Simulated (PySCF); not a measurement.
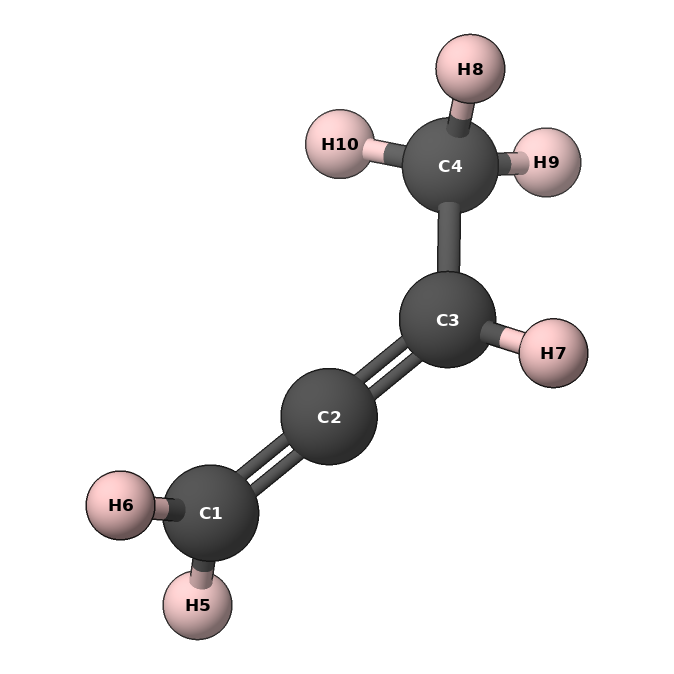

Atoms carry their numbers in the input. The geometry was computed by an optimisation with PBE0-D3(BJ)/def2-SVP. No frequency run is at hand to confirm it as a minimum.

Give these bond angles: C2–C1–H5, C2–C1–H6, C1–C2–C3, C2–C3–C4, C2–C3–H7, C4–C3–H7, C3–C4–H8, C3–C4–H9, C3–C4–H10.

```json
{"angle": "C2–C1–H5", "degrees": "121.4"}
{"angle": "C2–C1–H6", "degrees": "121.3"}
{"angle": "C1–C2–C3", "degrees": "179.8"}
{"angle": "C2–C3–C4", "degrees": "125.3"}
{"angle": "C2–C3–H7", "degrees": "117.5"}
{"angle": "C4–C3–H7", "degrees": "117.2"}
{"angle": "C3–C4–H8", "degrees": "110.8"}
{"angle": "C3–C4–H9", "degrees": "110.8"}
{"angle": "C3–C4–H10", "degrees": "111.5"}
```

The PBE0-D3(BJ)/def2-SVP geometry optimisation behind this (10 atoms in its input) took 14 s of wall time on one thread of Intel Xeon Platinum 8375C, with a peak memory of 0.35 GiB. The host was shared with other jobs, which can slow a run.
